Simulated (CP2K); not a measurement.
Malononitrile has these distinct C atoms: C2 (bonded to C and N) and C3 (bonded to 2 C and 2 H).

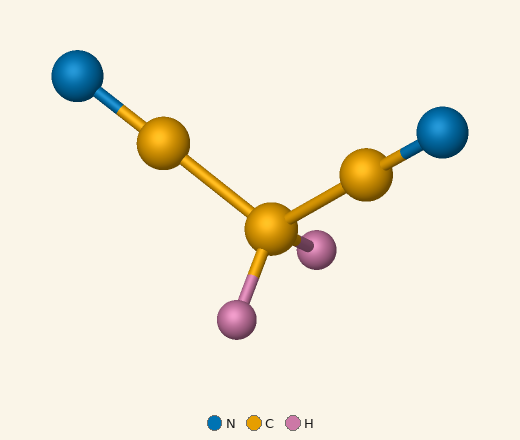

The molecule (nitrogen blue, carbon orange, hydrogen pink).

```xyz
7

N    -2.1855    0.9943   -0.0185
C    -1.2153    0.3553   -0.0124
C    -0.0001   -0.4620    0.0073
C     1.2168    0.3533   -0.0051
N     2.1868    0.9928   -0.0161
H    -0.0068   -1.0966    0.9074
H     0.0041   -1.1370   -0.8626
```

Their partial C K spectra (CP2K XAS_TDP, all-electron GAPW, PBEh(45%), aug-cc-pVDZ, TDA, GW2X-corrected core level, no relativity) are given in random order, each times the number of alike atoms.

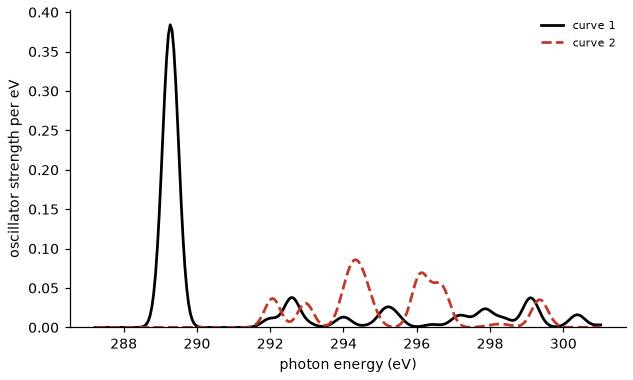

Gaussian full width 0.5 eV, oscillator strength per eV, alike atoms added, rows of zeros left out.

Q: Which curve belongs to which atom?

Curve 1: C2 (bonded to C and N), leading line at 289.22 eV (f = 0.052 an atom), ionisation energy 294.81 eV, term value 5.59 eV. Curve 2: C3 (bonded to 2 C and 2 H), leading line at 292.09 eV (f = 0.012 an atom), ionisation energy 295.68 eV, term value 3.59 eV. The leading line of an atom is its first one with 35 % of the strongest within 2.5 eV of its lowest line over the strength cut. A line lies at the core ionisation energy, which rises as an atom loses charge to its neighbours or to a π system, less the term value, which is large for a low π* or σ* orbital with weight on that atom.

Measured cost: 16 s on 2 threads of Arm Neoverse V1, shared host (CP2K, core-level spectrum, PBEh(45%), all-electron, C3H2N2, 7 atoms, basis aug-cc-pVDZ).

[Banner, clock and machine lines of the logs are left out without a mark of their own.]

[Logs are printed without paths, hosts, clocks, repeated set-up lines and the standing remarks that a program may print on its own settings, such as how far it seeks lower states.]

[Hosts, paths, dates, database ids (printed as entryN), source tags and the programs' standing remarks are cut or masked in the printed files.]
